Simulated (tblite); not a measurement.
Geometry relaxation, with input and output: C4H7BSi

System: C4H7BSi, SMILES BC1=C[SiH2]C=C1.
Method: GFN2-xTB geometry optimisation, gas phase (tblite 0.8.0).

It belongs to a series of runs on one base structure; here: H on C replaced by BH2.

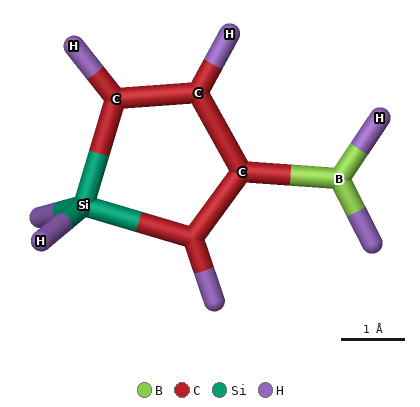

The input geometry (stick view, seen at a tilt). Bond lengths as drawn: B–C 1.58 Å, B–H 1.17 to 1.18 Å, C–C 1.32 to 1.47 Å, C–H 1.08 Å, C–Si 1.82 to 1.84 Å and H–Si 1.47 to 1.49 Å.

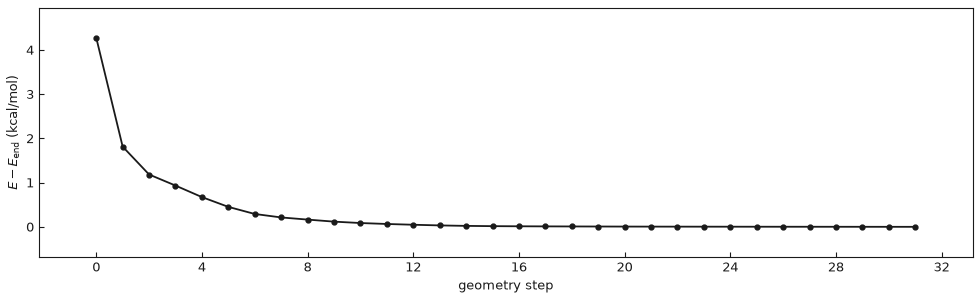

Progress of the relaxation, step by step (steps are counted from 0).

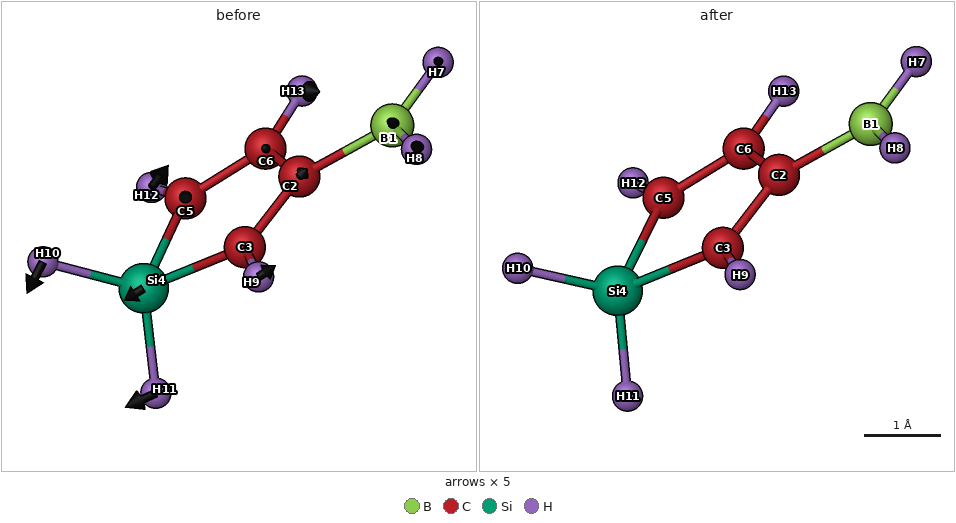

Before (left) and after (right) the relaxation, at one scale (ball-and-stick view, seen at a tilt). The black arrows give the displacements, magnified 5 times. The energy falls by 4.28 kcal/mol in 31 geometry steps. The largest force component goes from 2.3 to 0.006 eV/Å. The largest move after the best rigid fit is that of H10, 0.097 Å. By element the largest moves are H 0.097 Å, Si 0.064 Å, C 0.038 Å, B 0.031 Å. Among the contacts that change: Si4–C5 1.816 → 1.882 Å, C3–Si4 1.837 → 1.889 Å, B1–C2 1.578 → 1.543 Å, C2–C3 1.330 → 1.358 Å. Among the angles that change: C2–C6–H13 123.1° → 118.6°, C2–C3–H9 125.5° → 121.1°, H10–Si4–H11 115.4° → 112.3°. (Atoms are counted from 1 in the order of the input.)

The input and output of the run follow.

## Input
```
{"job": {"kind": "relax", "xc": "GFN2-xTB", "basis": "xTB"}, "charge": 0, "multiplicity": 1}
B      2.339100     0.135300     0.065400
C      0.765300     0.041900     0.010800
C      0.133200    -1.128000    -0.019500
Si    -1.679500    -0.836300    -0.075600
C     -1.400400     0.956900    -0.012400
C     -0.104500     1.224300     0.019600
H      2.856100     1.199000     0.100300
H      2.999600    -0.835500     0.067700
H      0.609400    -2.098000    -0.029500
H     -2.347900    -1.333100     1.154200
H     -2.277200    -1.279400    -1.340900
H     -2.173900     1.714300    -0.023100
H      0.276300     2.239200     0.065100
```

The first line tells a small driver script what to run in tblite; the rest is the geometry in Å.

Launch command:
```bash
OMP_NUM_THREADS=1 python <driver script> task.json out
```

## Output
```
step      E/eV     max force
  0    -408.29640    2.516
  1    -408.40315    1.171
  2    -408.43049    0.393
  3    -408.44134    0.281
  4    -408.45263    0.316
  5    -408.46223    0.275
  6    -408.46919    0.198
  7    -408.47259    0.198
  8    -408.47470    0.162
  9    -408.47671    0.102
 10    -408.47807    0.079
 11    -408.47900    0.085
 12    -408.47976    0.075
 13    -408.48041    0.096
 14    -408.48087    0.075
 15    -408.48113    0.039
 16    -408.48127    0.030
 17    -408.48136    0.033
 18    -408.48143    0.033
 19    -408.48149    0.027
 20    -408.48155    0.020
 21    -408.48159    0.018
 22    -408.48162    0.019
 23    -408.48165    0.016
 24    -408.48167    0.013
 25    -408.48170    0.013
 26    -408.48172    0.015
 27    -408.48173    0.014
 28    -408.48175    0.015
 29    -408.48177    0.014
 30    -408.48179    0.013
 31    -408.48180    0.007
```

## Trajectory as extended XYZ (Å, eV, eV/Å), 8 of the 32 frames kept, from step=0 to step=31
```
13
Properties=species:S:1:pos:R:3:forces:R:3 step=0 energy=-408.29640
B     2.3391    0.1353    0.0654   -0.4320   0.3580  -0.0340
C     0.7653    0.0419    0.0108    2.3080   0.9880   0.1600
C     0.1332   -1.1280   -0.0195   -0.0790  -1.3350  -0.0900
Si   -1.6795   -0.8363   -0.0756   -1.6950  -1.6260   0.1870
C    -1.4004    0.9569   -0.0124   -0.9640   1.4630  -0.0700
C    -0.1045    1.2243    0.0196    0.3800   0.2390   0.0490
H     2.8561    1.1990    0.1003   -0.0770  -0.2780  -0.0020
H     2.9996   -0.8355    0.0677   -0.1400   0.0990   0.0000
H     0.6094   -2.0980   -0.0295    0.2300   0.2570   0.0180
H    -2.3479   -1.3331    1.1542    0.0700   0.0430  -0.3340
H    -2.2772   -1.2794   -1.3409   -0.0400  -0.0370   0.1030
H    -2.1739    1.7143   -0.0231    0.2030   0.0810   0.0420
H     0.2763    2.2392    0.0651    0.2390  -0.2540  -0.0290
13
Properties=species:S:1:pos:R:3:forces:R:3 step=4 energy=-408.45263
B     2.3436    0.1493    0.0643   -0.1560   0.0350   0.0030
C     0.8048    0.0482    0.0182   -0.0670   0.0930   0.0170
C     0.1379   -1.1318   -0.0237   -0.0730  -0.2250  -0.0060
Si   -1.7272   -0.8717   -0.0686    0.1150   0.0410  -0.0700
C    -1.4157    0.9738   -0.0180   -0.2270   0.2190  -0.0100
C    -0.1022    1.2184    0.0223    0.0320   0.0750   0.0140
H     2.8584    1.1922    0.1005    0.1230   0.1460   0.0030
H     2.9868   -0.8244    0.0676    0.0370  -0.0550  -0.0050
H     0.6370   -2.0916   -0.0285    0.1040   0.1940  -0.0010
H    -2.3610   -1.3449    1.1530   -0.1540  -0.1420   0.0370
H    -2.2922   -1.2924   -1.3475   -0.1180  -0.1120   0.0240
H    -2.1758    1.7486   -0.0201    0.2940  -0.0490   0.0110
H     0.3011    2.2267    0.0629    0.0900  -0.2210  -0.0180
13
Properties=species:S:1:pos:R:3:forces:R:3 step=9 energy=-408.47671
B     2.3324    0.1627    0.0664    0.0750  -0.0120   0.0040
C     0.7926    0.0487    0.0221    0.0610  -0.0360  -0.0030
C     0.1322   -1.1371   -0.0243    0.0410   0.0410   0.0090
Si   -1.7345   -0.8723   -0.0706   -0.0050   0.0220   0.0190
C    -1.4224    0.9827   -0.0199    0.0250  -0.0520   0.0120
C    -0.1067    1.2131    0.0241    0.0580  -0.0150  -0.0040
H     2.8732    1.2046    0.1004   -0.0820  -0.0600  -0.0040
H     2.9799   -0.8173    0.0662   -0.0510   0.0780  -0.0010
H     0.6737   -2.0685   -0.0291   -0.0160  -0.0370  -0.0050
H    -2.3910   -1.3738    1.1403   -0.0280  -0.0270  -0.0820
H    -2.3215   -1.3200   -1.3353   -0.0440  -0.0360   0.0580
H    -2.1453    1.7793   -0.0181   -0.0420   0.0550  -0.0070
H     0.3329    2.1984    0.0598    0.0060   0.0800   0.0040
13
Properties=species:S:1:pos:R:3:forces:R:3 step=13 energy=-408.48041
B     2.3337    0.1639    0.0675   -0.0070   0.0000  -0.0100
C     0.7978    0.0474    0.0219   -0.0110   0.0270   0.0080
C     0.1360   -1.1366   -0.0224   -0.0020  -0.0080  -0.0110
Si   -1.7317   -0.8683   -0.0699    0.0040  -0.0130  -0.0050
C    -1.4165    0.9852   -0.0171    0.0160   0.0390  -0.0100
C    -0.0995    1.2141    0.0237   -0.0080   0.0310   0.0080
H     2.8641    1.2038    0.0999    0.0080   0.0730   0.0050
H     2.9767   -0.8099    0.0659    0.0660  -0.0690   0.0030
H     0.6757   -2.0698   -0.0302   -0.0290  -0.0170   0.0030
H    -2.4036   -1.3860    1.1207   -0.0310  -0.0230   0.0160
H    -2.3360   -1.3330   -1.3181   -0.0210  -0.0130  -0.0060
H    -2.1384    1.7868   -0.0194    0.0150  -0.0260   0.0020
H     0.3375    2.2030    0.0598    0.0000  -0.0020  -0.0030
13
Properties=species:S:1:pos:R:3:forces:R:3 step=18 energy=-408.48143
B     2.3378    0.1639    0.0666    0.0030   0.0020   0.0020
C     0.7998    0.0481    0.0227    0.0120  -0.0050  -0.0020
C     0.1360   -1.1354   -0.0234   -0.0010   0.0030   0.0020
Si   -1.7323   -0.8683   -0.0695   -0.0010   0.0080  -0.0010
C    -1.4135    0.9866   -0.0179    0.0020  -0.0010   0.0010
C    -0.0970    1.2168    0.0247    0.0080  -0.0130  -0.0020
H     2.8611    1.2111    0.1003   -0.0010  -0.0160  -0.0010
H     2.9842   -0.8127    0.0663    0.0090   0.0320   0.0000
H     0.6703   -2.0721   -0.0302   -0.0150   0.0060  -0.0010
H    -2.4113   -1.3922    1.1162   -0.0060  -0.0010   0.0070
H    -2.3432   -1.3381   -1.3135   -0.0060   0.0010  -0.0060
H    -2.1361    1.7866   -0.0194   -0.0010  -0.0040  -0.0010
H     0.3397    2.2060    0.0595   -0.0010  -0.0130   0.0010
13
Properties=species:S:1:pos:R:3:forces:R:3 step=22 energy=-408.48162
B     2.3391    0.1646    0.0668   -0.0070   0.0030   0.0000
C     0.8013    0.0471    0.0225   -0.0090  -0.0040  -0.0010
C     0.1345   -1.1345   -0.0234    0.0020  -0.0120   0.0020
Si   -1.7341   -0.8677   -0.0693    0.0010  -0.0030   0.0000
C    -1.4124    0.9861   -0.0182   -0.0010   0.0030   0.0030
C    -0.0956    1.2153    0.0245   -0.0040   0.0030  -0.0020
H     2.8611    1.2116    0.1004    0.0000   0.0080   0.0000
H     2.9902   -0.8078    0.0664    0.0090   0.0020   0.0000
H     0.6657   -2.0721   -0.0302    0.0040  -0.0190  -0.0010
H    -2.4141   -1.3934    1.1157    0.0010   0.0050  -0.0010
H    -2.3459   -1.3386   -1.3131   -0.0010   0.0050  -0.0010
H    -2.1351    1.7856   -0.0196    0.0010   0.0060  -0.0010
H     0.3408    2.2042    0.0596    0.0040   0.0020   0.0000
13
Properties=species:S:1:pos:R:3:forces:R:3 step=27 energy=-408.48173
B     2.3389    0.1658    0.0669   -0.0010   0.0000  -0.0010
C     0.8007    0.0448    0.0222    0.0050   0.0000   0.0010
C     0.1341   -1.1372   -0.0231    0.0020   0.0020  -0.0020
Si   -1.7345   -0.8679   -0.0693    0.0030   0.0020  -0.0010
C    -1.4124    0.9862   -0.0177    0.0040   0.0010  -0.0020
C    -0.0954    1.2143    0.0241    0.0030  -0.0070   0.0030
H     2.8598    1.2138    0.1006   -0.0130   0.0050   0.0000
H     2.9951   -0.8033    0.0666   -0.0040  -0.0020   0.0000
H     0.6639   -2.0763   -0.0303    0.0000   0.0050   0.0010
H    -2.4154   -1.3923    1.1156   -0.0010   0.0030   0.0020
H    -2.3475   -1.3371   -1.3131    0.0000   0.0040  -0.0010
H    -2.1343    1.7868   -0.0197    0.0040  -0.0030   0.0010
H     0.3425    2.2029    0.0596   -0.0020  -0.0110  -0.0020
13
Properties=species:S:1:pos:R:3:forces:R:3 step=31 energy=-408.48180
B     2.3391    0.1668    0.0667   -0.0060  -0.0010   0.0020
C     0.8013    0.0425    0.0224   -0.0040   0.0030   0.0000
C     0.1340   -1.1390   -0.0234   -0.0010   0.0010   0.0020
Si   -1.7344   -0.8677   -0.0693   -0.0030  -0.0030   0.0000
C    -1.4118    0.9858   -0.0179    0.0050  -0.0010   0.0020
C    -0.0945    1.2118    0.0245    0.0020   0.0050  -0.0040
H     2.8546    1.2174    0.1008   -0.0040  -0.0010  -0.0010
H     2.9974   -0.8008    0.0666    0.0010   0.0000  -0.0010
H     0.6631   -2.0783   -0.0301    0.0020   0.0000  -0.0010
H    -2.4162   -1.3904    1.1156   -0.0010  -0.0010   0.0040
H    -2.3484   -1.3346   -1.3131   -0.0010  -0.0010  -0.0050
H    -2.1325    1.7875   -0.0195    0.0040  -0.0050   0.0000
H     0.3440    2.1998    0.0591    0.0040   0.0030   0.0010
```

## Results in brief

| quantity | value |
| --- | --- |
| outcome | converged |
| total energy | −408.4818 eV |
| hardware | 1 CPU thread, shared host |
| peak memory | 0.23 GiB |

Time and hardware: the GFN2-xTB geometry optimisation behind this (13 atoms in its input) took 0.12 s on one thread of Arm Neoverse V2. The machine was shared, so the time is rough.
